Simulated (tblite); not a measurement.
Run report: C2H4AsGe, geometry relaxation (part 2 of 2)

The same run, continued: C2H4AsGe, multiplicity 2, SMILES [C]#[C][GeH2][AsH2]; GFN2-xTB geometry optimisation, gas phase (tblite 0.8.0). It belongs to a series of runs on one base structure; here: H removed from sp C.

Geometry of the input (Å):
```
C  -1.6794  2.3607  0.1658
C  -1.3128  1.2123  0.0929
Ge -0.6898  -0.5848  -0.0008
As 1.6804  -0.5734  -0.3899
H  -1.3165  -1.3401  -1.1921
H  -0.9775  -1.3214  1.3185
H  1.9661  0.8101  -1.0855
H  2.3385  -0.5540  1.0666
```

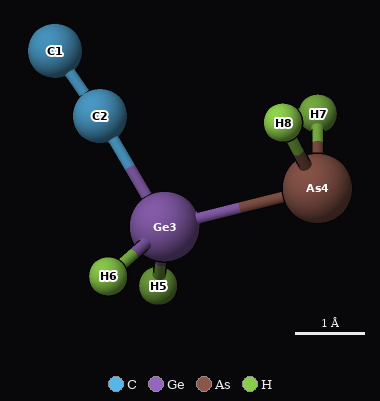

**Figure 1.** The geometry at step 57 of the log (ball-and-stick view, seen at a tilt; atoms are numbered from 1 in the order of the input).

### Trajectory as extended XYZ, continued
```
8
Properties=species:S:1:pos:R:3:forces:R:3 step=34 energy=-283.70378
C    -1.6252    2.2878    0.1871    0.0070  -0.0270   0.0060
C    -1.1460    1.1914    0.0961   -0.0020   0.0280   0.0010
Ge   -0.5513   -0.6306   -0.0440    0.0040   0.0030   0.0040
As    1.8127   -0.7080   -0.4563    0.0070   0.0180   0.0060
H    -1.4262   -1.2678   -1.1168    0.0130   0.0030   0.0060
H    -0.9751   -1.3202    1.2467   -0.0250  -0.0050  -0.0090
H     1.8392    0.7267   -0.8924   -0.0120  -0.0240  -0.0110
H     2.0810   -0.2698    0.9551    0.0080   0.0050  -0.0040
8
Properties=species:S:1:pos:R:3:forces:R:3 step=36 energy=-283.70390
C    -1.6169    2.2887    0.1892   -0.0150   0.0160   0.0100
C    -1.1467    1.1890    0.0975    0.0190  -0.0110  -0.0030
Ge   -0.5505   -0.6323   -0.0451   -0.0010   0.0020   0.0080
As    1.8137   -0.7065   -0.4540    0.0050  -0.0100   0.0130
H    -1.4269   -1.2683   -1.1163    0.0110   0.0000  -0.0050
H    -0.9762   -1.3231    1.2439   -0.0220  -0.0060  -0.0030
H     1.8366    0.7244   -0.8964   -0.0100   0.0010  -0.0150
H     2.0759   -0.2626    0.9566    0.0120   0.0080  -0.0050
8
Properties=species:S:1:pos:R:3:forces:R:3 step=37 energy=-283.70400
C    -1.6105    2.2895    0.1914   -0.0230   0.0310   0.0110
C    -1.1462    1.1877    0.0984    0.0270  -0.0260  -0.0040
Ge   -0.5504   -0.6337   -0.0456    0.0000   0.0000   0.0100
As    1.8144   -0.7055   -0.4515   -0.0010  -0.0290   0.0100
H    -1.4270   -1.2689   -1.1167    0.0100   0.0010  -0.0100
H    -0.9778   -1.3260    1.2420   -0.0200  -0.0050  -0.0010
H     1.8341    0.7224   -0.9002   -0.0090   0.0150  -0.0170
H     2.0725   -0.2561    0.9576    0.0150   0.0120   0.0000
8
Properties=species:S:1:pos:R:3:forces:R:3 step=39 energy=-283.70471
C    -1.5762    2.2921    0.2064   -0.0360   0.0470   0.0110
C    -1.1377    1.1808    0.1041    0.0320  -0.0380  -0.0020
Ge   -0.5520   -0.6430   -0.0470    0.0090  -0.0100   0.0200
As    1.8174   -0.7027   -0.4346   -0.0230  -0.0810  -0.0060
H    -1.4251   -1.2714   -1.1244    0.0100   0.0050  -0.0230
H    -0.9931   -1.3425    1.2327   -0.0110   0.0020   0.0010
H     1.8174    0.7093   -0.9238   -0.0010   0.0480  -0.0240
H     2.0584   -0.2133    0.9619    0.0190   0.0270   0.0230
8
Properties=species:S:1:pos:R:3:forces:R:3 step=40 energy=-283.70554
C    -1.5395    2.2927    0.2257   -0.0460   0.0610   0.0100
C    -1.1243    1.1738    0.1113    0.0300  -0.0510   0.0000
Ge   -0.5549   -0.6544   -0.0467    0.0160  -0.0170   0.0300
As    1.8194   -0.7019   -0.4133   -0.0340  -0.0820  -0.0150
H    -1.4196   -1.2727   -1.1371    0.0140   0.0120  -0.0250
H    -1.0171   -1.3604    1.2229    0.0010   0.0090  -0.0030
H     1.7964    0.6922   -0.9526    0.0090   0.0400  -0.0230
H     2.0486   -0.1599    0.9652    0.0100   0.0280   0.0260
8
Properties=species:S:1:pos:R:3:forces:R:3 step=42 energy=-283.70638
C    -1.5289    2.2895    0.2415   -0.0710   0.1320   0.0130
C    -1.1150    1.1719    0.1169    0.0450  -0.1180  -0.0010
Ge   -0.5567   -0.6595   -0.0390    0.0040  -0.0170   0.0130
As    1.8180   -0.7073   -0.3983   -0.0140  -0.0540  -0.0280
H    -1.4028   -1.2695   -1.1508    0.0200   0.0220  -0.0080
H    -1.0508   -1.3670    1.2173    0.0160   0.0050   0.0000
H     1.7823    0.6748   -0.9720    0.0130   0.0110  -0.0290
H     2.0628   -0.1235    0.9599   -0.0130   0.0170   0.0400
8
Properties=species:S:1:pos:R:3:forces:R:3 step=43 energy=-283.70663
C    -1.5321    2.2902    0.2444    0.0010  -0.0620  -0.0100
C    -1.1156    1.1716    0.1182   -0.0220   0.0720   0.0210
Ge   -0.5566   -0.6598   -0.0352   -0.0080  -0.0020  -0.0060
As    1.8163   -0.7114   -0.3971    0.0070  -0.0030  -0.0100
H    -1.3955   -1.2678   -1.1540    0.0180   0.0230  -0.0020
H    -1.0598   -1.3663    1.2165    0.0170  -0.0040   0.0110
H     1.7817    0.6713   -0.9752    0.0100  -0.0210  -0.0260
H     2.0706   -0.1184    0.9577   -0.0220  -0.0030   0.0200
8
Properties=species:S:1:pos:R:3:forces:R:3 step=45 energy=-283.70692
C    -1.5528    2.2873    0.2359   -0.0090  -0.0120  -0.0030
C    -1.1139    1.1773    0.1143   -0.0100   0.0080   0.0150
Ge   -0.5554   -0.6554   -0.0357    0.0030   0.0140   0.0000
As    1.8167   -0.7119   -0.4067    0.0010   0.0030   0.0050
H    -1.3992   -1.2650   -1.1486    0.0100   0.0140  -0.0060
H    -1.0482   -1.3587    1.2220    0.0120  -0.0030   0.0050
H     1.7888    0.6794   -0.9657    0.0110  -0.0250  -0.0120
H     2.0731   -0.1435    0.9599   -0.0190   0.0000  -0.0040
8
Properties=species:S:1:pos:R:3:forces:R:3 step=46 energy=-283.70699
C    -1.5565    2.2867    0.2349   -0.0100  -0.0050  -0.0020
C    -1.1137    1.1782    0.1144   -0.0080   0.0000   0.0140
Ge   -0.5551   -0.6545   -0.0356    0.0060   0.0140   0.0040
As    1.8170   -0.7122   -0.4079   -0.0010   0.0040   0.0120
H    -1.3989   -1.2638   -1.1483    0.0070   0.0120  -0.0070
H    -1.0471   -1.3577    1.2230    0.0120  -0.0010   0.0000
H     1.7898    0.6796   -0.9657    0.0110  -0.0240  -0.0080
H     2.0734   -0.1468    0.9605   -0.0180   0.0010  -0.0130
8
Properties=species:S:1:pos:R:3:forces:R:3 step=47 energy=-283.70723
C    -1.5623    2.2855    0.2348   -0.0160   0.0150   0.0000
C    -1.1128    1.1795    0.1165   -0.0020  -0.0180   0.0120
Ge   -0.5542   -0.6530   -0.0344    0.0090   0.0090   0.0100
As    1.8177   -0.7137   -0.4081   -0.0050   0.0010   0.0290
H    -1.3957   -1.2601   -1.1495    0.0000   0.0080  -0.0080
H    -1.0473   -1.3573    1.2241    0.0150   0.0030  -0.0110
H     1.7910    0.6765   -0.9697    0.0130  -0.0200  -0.0010
H     2.0727   -0.1481    0.9618   -0.0150   0.0020  -0.0320
8
Properties=species:S:1:pos:R:3:forces:R:3 step=49 energy=-283.70818
C    -1.5615    2.2834    0.2463   -0.0300   0.0540   0.0070
C    -1.1082    1.1788    0.1337    0.0110  -0.0440   0.0060
Ge   -0.5519   -0.6524   -0.0280    0.0040  -0.0160   0.0010
As    1.8186   -0.7222   -0.3931   -0.0030   0.0040   0.0650
H    -1.3757   -1.2443   -1.1640   -0.0210   0.0000   0.0040
H    -1.0593   -1.3672    1.2206    0.0180   0.0090  -0.0340
H     1.7874    0.6475   -1.0029    0.0180  -0.0130   0.0130
H     2.0596   -0.1142    0.9629    0.0030   0.0050  -0.0620
8
Properties=species:S:1:pos:R:3:forces:R:3 step=50 energy=-283.70870
C    -1.5524    2.2841    0.2556   -0.0280   0.0440   0.0080
C    -1.1070    1.1760    0.1456    0.0090  -0.0260   0.0040
Ge   -0.5512   -0.6542   -0.0247   -0.0070  -0.0230  -0.0170
As    1.8182   -0.7271   -0.3800    0.0070   0.0130   0.0610
H    -1.3641   -1.2365   -1.1738   -0.0280   0.0000   0.0150
H    -1.0672   -1.3759    1.2156    0.0140   0.0050  -0.0330
H     1.7842    0.6275   -1.0236    0.0180  -0.0180   0.0140
H     2.0486   -0.0845    0.9608    0.0160   0.0050  -0.0520
8
Properties=species:S:1:pos:R:3:forces:R:3 step=52 energy=-283.70949
C    -1.5242    2.2866    0.2732   -0.0200   0.0020   0.0060
C    -1.1031    1.1689    0.1622    0.0010   0.0110   0.0020
Ge   -0.5520   -0.6618   -0.0233   -0.0170  -0.0060  -0.0310
As    1.8177   -0.7313   -0.3539    0.0180   0.0170   0.0140
H    -1.3527   -1.2299   -1.1880   -0.0310   0.0010   0.0190
H    -1.0811   -1.3929    1.2034    0.0020  -0.0070  -0.0150
H     1.7746    0.5964   -1.0517    0.0200  -0.0280   0.0000
H     2.0299   -0.0267    0.9536    0.0260   0.0110   0.0050
8
Properties=species:S:1:pos:R:3:forces:R:3 step=53 energy=-283.70973
C    -1.5139    2.2862    0.2819   -0.0220   0.0060   0.0070
C    -1.0977    1.1668    0.1690    0.0020  -0.0020   0.0000
Ge   -0.5526   -0.6655   -0.0231   -0.0140   0.0060  -0.0230
As    1.8186   -0.7329   -0.3414    0.0180   0.0220  -0.0010
H    -1.3483   -1.2262   -1.1942   -0.0330  -0.0010   0.0150
H    -1.0897   -1.4005    1.1975    0.0010  -0.0090  -0.0130
H     1.7689    0.5815   -1.0648    0.0240  -0.0340  -0.0020
H     2.0238    0.0000    0.9506    0.0250   0.0110   0.0180
8
Properties=species:S:1:pos:R:3:forces:R:3 step=55 energy=-283.70997
C    -1.4921    2.2821    0.3182   -0.0170  -0.0020   0.0100
C    -1.0773    1.1623    0.2038   -0.0070  -0.0270  -0.0140
Ge   -0.5535   -0.6747   -0.0197    0.0020   0.0450   0.0220
As    1.8240   -0.7431   -0.2878    0.0070   0.0910  -0.0210
H    -1.3223   -1.2009   -1.2214   -0.0480  -0.0090  -0.0030
H    -1.1266   -1.4296    1.1728    0.0010  -0.0050  -0.0180
H     1.7541    0.5055   -1.1264    0.0450  -0.0790   0.0260
H     2.0027    0.1079    0.9359    0.0160  -0.0130  -0.0020
8
Properties=species:S:1:pos:R:3:forces:R:3 step=56 energy=-283.71052
C    -1.5111    2.2830    0.3007   -0.0150   0.0000   0.0090
C    -1.0874    1.1663    0.1888   -0.0060  -0.0110  -0.0080
Ge   -0.5528   -0.6680   -0.0211    0.0040   0.0280   0.0070
As    1.8223   -0.7391   -0.3126    0.0060  -0.0220  -0.0230
H    -1.3337   -1.2099   -1.2082   -0.0450  -0.0090  -0.0030
H    -1.1091   -1.4145    1.1840    0.0010  -0.0080  -0.0130
H     1.7649    0.5368   -1.0974    0.0310  -0.0070  -0.0180
H     2.0160    0.0549    0.9412    0.0240   0.0280   0.0500
8
Properties=species:S:1:pos:R:3:forces:R:3 step=57 energy=-283.71082
C    -1.5138    2.2824    0.3044   -0.0090  -0.0140   0.0090
C    -1.0865    1.1666    0.1938   -0.0130   0.0050  -0.0090
Ge   -0.5527   -0.6672   -0.0203    0.0070   0.0240   0.0080
As    1.8232   -0.7409   -0.3068    0.0040  -0.0300  -0.0160
H    -1.3303   -1.2055   -1.2112   -0.0450  -0.0080  -0.0030
H    -1.1126   -1.4171    1.1811    0.0020  -0.0070  -0.0140
H     1.7664    0.5259   -1.1054    0.0310   0.0020  -0.0180
H     2.0155    0.0651    0.9398    0.0230   0.0290   0.0430
8
Properties=species:S:1:pos:R:3:forces:R:3 step=59 energy=-283.71220
C    -1.5362    2.2790    0.3213    0.0230  -0.0730   0.0080
C    -1.0868    1.1704    0.2172   -0.0440   0.0770  -0.0130
Ge   -0.5527   -0.6594   -0.0184    0.0210  -0.0060   0.0030
As    1.8285   -0.7496   -0.2789   -0.0100  -0.0820   0.0350
H    -1.3215   -1.1837   -1.2229   -0.0280   0.0010   0.0040
H    -1.1253   -1.4285    1.1649    0.0020  -0.0010  -0.0080
H     1.7834    0.4701   -1.1416    0.0280   0.0600  -0.0280
H     2.0196    0.1111    0.9339    0.0070   0.0250  -0.0020
8
Properties=species:S:1:pos:R:3:forces:R:3 step=60 energy=-283.71252
C    -1.5383    2.2791    0.3253    0.0170  -0.0580   0.0110
C    -1.0888    1.1707    0.2220   -0.0350   0.0590  -0.0180
Ge   -0.5527   -0.6582   -0.0184    0.0180  -0.0060  -0.0010
As    1.8291   -0.7518   -0.2718   -0.0080  -0.0720   0.0290
H    -1.3205   -1.1801   -1.2252   -0.0210   0.0050   0.0070
H    -1.1275   -1.4315    1.1608    0.0000  -0.0010  -0.0020
H     1.7878    0.4589   -1.1489    0.0260   0.0520  -0.0210
H     2.0201    0.1224    0.9317    0.0030   0.0220  -0.0060
8
Properties=species:S:1:pos:R:3:forces:R:3 step=62 energy=-283.71335
C    -1.5559    2.2789    0.3344   -0.0060   0.0020   0.0200
C    -1.1002    1.1736    0.2339    0.0020  -0.0140  -0.0310
Ge   -0.5514   -0.6513   -0.0196   -0.0060   0.0000  -0.0170
As    1.8310   -0.7620   -0.2535    0.0050  -0.0250   0.0020
H    -1.3231   -1.1683   -1.2279    0.0040   0.0150   0.0110
H    -1.1279   -1.4368    1.1488   -0.0080  -0.0050   0.0240
H     1.8109    0.4278   -1.1638    0.0170   0.0180  -0.0120
H     2.0256    0.1476    0.9231   -0.0090   0.0080   0.0020
8
Properties=species:S:1:pos:R:3:forces:R:3 step=63 energy=-283.71345
C    -1.5601    2.2782    0.3333   -0.0040   0.0020   0.0200
C    -1.1009    1.1744    0.2322    0.0020  -0.0130  -0.0300
Ge   -0.5510   -0.6503   -0.0203   -0.0060   0.0000  -0.0110
As    1.8314   -0.7632   -0.2552    0.0040  -0.0210  -0.0030
H    -1.3254   -1.1678   -1.2263    0.0040   0.0120   0.0080
H    -1.1253   -1.4353    1.1499   -0.0070  -0.0030   0.0220
H     1.8140    0.4300   -1.1615    0.0150   0.0140  -0.0130
H     2.0264    0.1433    0.9233   -0.0080   0.0090   0.0090
8
Properties=species:S:1:pos:R:3:forces:R:3 step=65 energy=-283.71372
C    -1.5723    2.2750    0.3288    0.0000   0.0030   0.0170
C    -1.1017    1.1765    0.2218   -0.0010  -0.0050  -0.0200
Ge   -0.5506   -0.6482   -0.0235    0.0010  -0.0080   0.0170
As    1.8324   -0.7657   -0.2646   -0.0040   0.0140  -0.0130
H    -1.3358   -1.1673   -1.2201    0.0000  -0.0020  -0.0050
H    -1.1148   -1.4286    1.1573    0.0000   0.0090  -0.0020
H     1.8235    0.4444   -1.1519    0.0090  -0.0120  -0.0020
H     2.0283    0.1232    0.9276   -0.0060   0.0010   0.0080
8
Properties=species:S:1:pos:R:3:forces:R:3 step=66 energy=-283.71380
C    -1.5721    2.2747    0.3291    0.0000   0.0020   0.0150
C    -1.1022    1.1763    0.2177   -0.0010  -0.0020  -0.0140
Ge   -0.5510   -0.6486   -0.0240    0.0030  -0.0080   0.0130
As    1.8322   -0.7648   -0.2671   -0.0020   0.0210  -0.0020
H    -1.3386   -1.1684   -1.2190    0.0030  -0.0040  -0.0030
H    -1.1130   -1.4276    1.1593    0.0010   0.0110  -0.0060
H     1.8254    0.4485   -1.1508    0.0060  -0.0150   0.0060
H     2.0284    0.1193    0.9302   -0.0090  -0.0060  -0.0090
8
Properties=species:S:1:pos:R:3:forces:R:3 step=68 energy=-283.71391
C    -1.5668    2.2754    0.3348    0.0010  -0.0070   0.0110
C    -1.1033    1.1751    0.2149   -0.0010   0.0030  -0.0060
Ge   -0.5514   -0.6504   -0.0233   -0.0010   0.0040  -0.0090
As    1.8322   -0.7631   -0.2647    0.0030   0.0160   0.0130
H    -1.3386   -1.1691   -1.2198    0.0080  -0.0040   0.0020
H    -1.1153   -1.4296    1.1578    0.0000   0.0080   0.0040
H     1.8265    0.4450   -1.1548    0.0010  -0.0090   0.0080
H     2.0258    0.1261    0.9306   -0.0100  -0.0120  -0.0230
8
Properties=species:S:1:pos:R:3:forces:R:3 step=69 energy=-283.71398
C    -1.5637    2.2754    0.3401    0.0010  -0.0110   0.0090
C    -1.1035    1.1744    0.2145    0.0000   0.0040  -0.0010
Ge   -0.5513   -0.6514   -0.0226   -0.0020   0.0120  -0.0200
As    1.8325   -0.7628   -0.2606    0.0030   0.0090   0.0150
H    -1.3369   -1.1681   -1.2212    0.0080  -0.0060   0.0020
H    -1.1182   -1.4314    1.1557   -0.0010   0.0060   0.0100
H     1.8271    0.4387   -1.1591   -0.0010  -0.0050   0.0060
H     2.0230    0.1347    0.9286   -0.0080  -0.0100  -0.0210
8
Properties=species:S:1:pos:R:3:forces:R:3 step=70 energy=-283.71406
C    -1.5617    2.2747    0.3477    0.0010  -0.0110   0.0070
C    -1.1032    1.1737    0.2156    0.0010   0.0040   0.0040
Ge   -0.5511   -0.6521   -0.0220   -0.0030   0.0170  -0.0240
As    1.8332   -0.7634   -0.2538    0.0030   0.0000   0.0110
H    -1.3335   -1.1651   -1.2240    0.0070  -0.0090   0.0000
H    -1.1224   -1.4337    1.1529   -0.0010   0.0050   0.0120
H     1.8286    0.4275   -1.1657   -0.0030  -0.0020   0.0030
H     2.0192    0.1479    0.9246   -0.0050  -0.0060  -0.0110
8
Properties=species:S:1:pos:R:3:forces:R:3 step=72 energy=-283.71417
C    -1.5629    2.2719    0.3613   -0.0030   0.0040   0.0070
C    -1.1013    1.1732    0.2219    0.0030  -0.0020   0.0040
Ge   -0.5509   -0.6517   -0.0220    0.0010   0.0080  -0.0110
As    1.8348   -0.7663   -0.2387    0.0000  -0.0050   0.0000
H    -1.3263   -1.1570   -1.2310    0.0020  -0.0140  -0.0040
H    -1.1300   -1.4372    1.1475    0.0020   0.0090   0.0010
H     1.8324    0.4021   -1.1793   -0.0030  -0.0010  -0.0010
H     2.0132    0.1744    0.9158   -0.0010   0.0010   0.0040
8
Properties=species:S:1:pos:R:3:forces:R:3 step=73 energy=-283.71419
C    -1.5636    2.2713    0.3640   -0.0030   0.0040   0.0070
C    -1.1008    1.1732    0.2236    0.0010   0.0010   0.0030
Ge   -0.5510   -0.6513   -0.0225    0.0020   0.0030  -0.0040
As    1.8349   -0.7669   -0.2356   -0.0010  -0.0080  -0.0020
H    -1.3250   -1.1557   -1.2327    0.0010  -0.0130  -0.0040
H    -1.1310   -1.4375    1.1466    0.0020   0.0110  -0.0040
H     1.8334    0.3968   -1.1819   -0.0020   0.0010  -0.0030
H     2.0122    0.1796    0.9140   -0.0010   0.0020   0.0070
8
Properties=species:S:1:pos:R:3:forces:R:3 step=75 energy=-283.71425
C    -1.5644    2.2706    0.3702    0.0010  -0.0050   0.0050
C    -1.1007    1.1734    0.2253   -0.0050   0.0160   0.0020
Ge   -0.5515   -0.6503   -0.0245    0.0010  -0.0090   0.0050
As    1.8349   -0.7677   -0.2306    0.0010  -0.0120  -0.0050
H    -1.3233   -1.1559   -1.2359    0.0020  -0.0090   0.0010
H    -1.1318   -1.4365    1.1453    0.0030   0.0120  -0.0120
H     1.8358    0.3882   -1.1859   -0.0010   0.0040  -0.0060
H     2.0100    0.1876    0.9117   -0.0010   0.0040   0.0100
8
Properties=species:S:1:pos:R:3:forces:R:3 step=76 energy=-283.71430
C    -1.5648    2.2706    0.3739    0.0050  -0.0140   0.0020
C    -1.1012    1.1739    0.2241   -0.0090   0.0250   0.0010
Ge   -0.5516   -0.6495   -0.0262    0.0000  -0.0140   0.0070
As    1.8347   -0.7680   -0.2298    0.0020  -0.0120  -0.0050
H    -1.3231   -1.1587   -1.2368    0.0030  -0.0040   0.0040
H    -1.1311   -1.4340    1.1452    0.0020   0.0100  -0.0130
H     1.8372    0.3867   -1.1866   -0.0010   0.0050  -0.0060
H     2.0089    0.1885    0.9116   -0.0010   0.0040   0.0090
8
Properties=species:S:1:pos:R:3:forces:R:3 step=78 energy=-283.71437
C    -1.5668    2.2710    0.3745    0.0040  -0.0110  -0.0010
C    -1.1027    1.1757    0.2171   -0.0050   0.0140   0.0010
Ge   -0.5512   -0.6484   -0.0283   -0.0030  -0.0070   0.0000
As    1.8344   -0.7681   -0.2371    0.0010  -0.0020  -0.0010
H    -1.3251   -1.1671   -1.2337    0.0030   0.0030   0.0050
H    -1.1275   -1.4262    1.1478    0.0000   0.0010  -0.0030
H     1.8377    0.3977   -1.1809    0.0000   0.0010  -0.0010
H     2.0103    0.1748    0.9161    0.0000   0.0010   0.0010
8
Properties=species:S:1:pos:R:3:forces:R:3 step=79 energy=-283.71438
C    -1.5678    2.2709    0.3732    0.0010  -0.0040  -0.0010
C    -1.1026    1.1761    0.2158   -0.0020   0.0050   0.0000
Ge   -0.5510   -0.6484   -0.0281   -0.0010  -0.0020  -0.0010
As    1.8345   -0.7682   -0.2393    0.0000   0.0010   0.0000
H    -1.3255   -1.1676   -1.2325    0.0010   0.0010   0.0020
H    -1.1271   -1.4252    1.1485    0.0000   0.0000   0.0000
H     1.8374    0.4008   -1.1793    0.0000   0.0000   0.0000
H     2.0112    0.1710    0.9171    0.0000   0.0000   0.0000
```

### Results in brief

| quantity | value |
| --- | --- |
| outcome | converged |
| total energy | −283.7144 eV |
| hardware | 1 CPU thread, shared host |
| peak memory | 0.18 GiB |

The GFN2-xTB geometry optimisation behind this (8 atoms in its input) took 0.48 s on one thread of Arm Neoverse N1. The machine was shared with other jobs.
